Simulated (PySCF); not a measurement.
# Run report: H2, geometry relaxation

The run: geometry relaxation of H2. Method and program: RKS PBE0-D4/def2-TZVP, density fitting (PySCF 2.14.0).

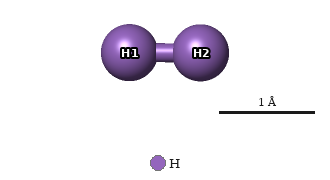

Fig. 1: The structure as given in the input (ball-and-stick view, seen on its broad side; atoms are numbered from 1 in the order of the input).

### The input
```python
import json, numpy as np
from pyscf import gto, scf, dft, mp, cc
EV, BOHR = 27.211386245988, 0.529177210903
mol = gto.M(atom="""
H -0.791176 1.708135 0.987946
H -0.907455 1.204070 1.529888
""", basis="def2-tzvp", charge=0, spin=0, max_memory=8670, verbose=0)
def mean_field(mol, dm=None):
    mf = dft.RKS(mol, xc="pbe0").density_fit()
    mf.conv_tol = 1e-9; mf.grids.level = 4
    mf.kernel(dm0=dm)
    if not mf.converged: mf = mf.newton().run(mf.mo_coeff, mf.mo_occ)
    assert mf.converged
    return mf
def d4(mol):
    from pyscf.dispersion.dftd4 import DFTD4Dispersion
    real = gto.M(atom=[(mol.atom_pure_symbol(i), mol.atom_coord(i)) for i in range(2)], unit='B', charge=mol.charge, spin=None, basis='def2-svp', verbose=0)
    r = DFTD4Dispersion(real, xc="pbe0", atm=True).get_dispersion(grad=True); return r["energy"], r["gradient"]
def energy_and_gradient(mol, dm=None):
    mf = mean_field(mol, dm); e, g = d4(mol)
    return mf, (mf.e_tot + e) * EV, (mf.nuc_grad_method().kernel()[:2] + g) * EV / BOHR
out = {}
# rational-function steps on a BFGS-updated Hessian; the first Hessian (eV/A^2) comes from GFN2-xTB
H = np.load("h0.npy"); x = mol.atom_coords(unit="A").ravel(); dm = old = None; trust = 0.2; steps = []
for it in range(90):
    mol.set_geom_(x.reshape(-1, 3), unit="A"); mf, e, g = energy_and_gradient(mol, dm); g = g.ravel(); dm = mf.make_rdm1()
    print(f"relax step {it + 1}: E = {e:.6f} eV, largest force component {abs(g).max():.4f} eV/A", flush=True); steps.append([e, x.reshape(-1, 3).tolist(), (-g).reshape(-1, 3).tolist()])
    if abs(g).max() < 0.008: out['converged'] = True; break
    if old is not None:
        s, z = x - old[0], g - old[1]
        if s @ z > 1e-8: H = H + np.outer(z, z) / (s @ z) - np.outer(H @ s, H @ s) / (s @ H @ s)
        trust = max(0.03, trust / 2) if e > old[2] + 1e-4 else min(0.35, trust * 1.3)
    w, V = np.linalg.eigh(H); w = np.maximum(abs(w), 0.08); f = V.T @ g; M = np.diag(np.append(w, 0.0)); M[-1, :-1] = M[:-1, -1] = f
    dx = V @ (-f / (w - np.linalg.eigvalsh(M)[0])); big = np.linalg.norm(dx.reshape(-1, 3), axis=1).max(); dx *= min(1, trust / big)
    old = (x, g, e); x = x + dx
out.update(energy=e, forces=steps[-1][2], positions=steps[-1][1], steps=steps)
out['s2'] = mf.spin_square()[0]; out['nelec'] = mol.nelec
print(f"Total energy {out['energy']:.6f} eV, <S^2> {out['s2']:.4f}")
json.dump(out, open("out.json", "w"), default=float)
```

Launched with:
```bash
OMP_NUM_THREADS=4 python run.py
```

### What the program printed
```
relax step 1: E = -31.790620 eV, largest force component 0.0818 eV/A
relax step 2: E = -31.790796 eV, largest force component 0.0112 eV/A
relax step 3: E = -31.790800 eV, largest force component 0.0001 eV/A
```

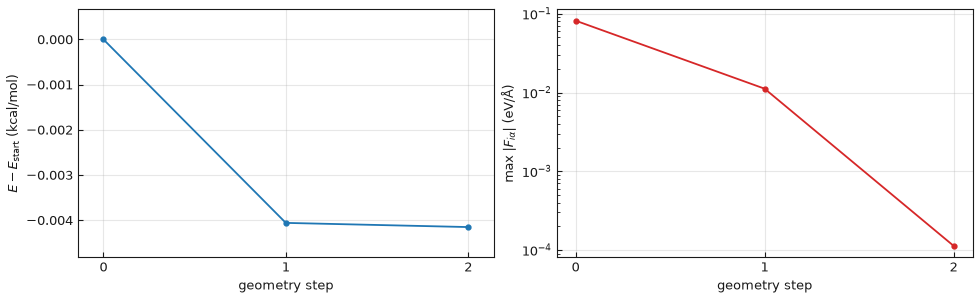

Fig. 2: Progress of the relaxation, step by step (the first geometry is step 0 here and step 1 in the log). After 2 geometry steps the energy has fallen by next to nothing (0.0 kcal/mol). Largest force component: 0.082 eV/Å at the start, 0.00011 eV/Å at the end. No atom moves by more than 0.005 Å after the best rigid fit.

```
Total energy -31.790800 eV, <S^2> 0.0000
```

### Trajectory as extended XYZ (Å, eV, eV/Å), 3 frames, from step=1 to step=3
```
2
Properties=species:S:1:pos:R:3:forces:R:3 step=1 energy=-31.79062
H    -0.7912    1.7081    0.9879   -0.0176  -0.0761   0.0818
H    -0.9075    1.2041    1.5299    0.0176   0.0761  -0.0818
2
Properties=species:S:1:pos:R:3:forces:R:3 step=2 energy=-31.79080
H    -0.7915    1.7069    0.9892    0.0024   0.0104  -0.0112
H    -0.9072    1.2053    1.5286   -0.0024  -0.0104   0.0112
2
Properties=species:S:1:pos:R:3:forces:R:3 step=3 energy=-31.79080
H    -0.7914    1.7071    0.9891    0.0000  -0.0001   0.0001
H    -0.9072    1.2051    1.5287    0.0000   0.0001  -0.0001
```

### Results in brief

| quantity | value |
| --- | --- |
| outcome | converged |
| total energy | −31.7908 eV |
| largest force (length of the vector) at the end | under 0.001 eV/Å |
| hardware | 4 threads of Arm Neoverse V2, 23 GiB of memory available, shared host |
| wall time | 0.9 s (CPU time 1.2 s) |
| peak memory | 0.17 GiB |
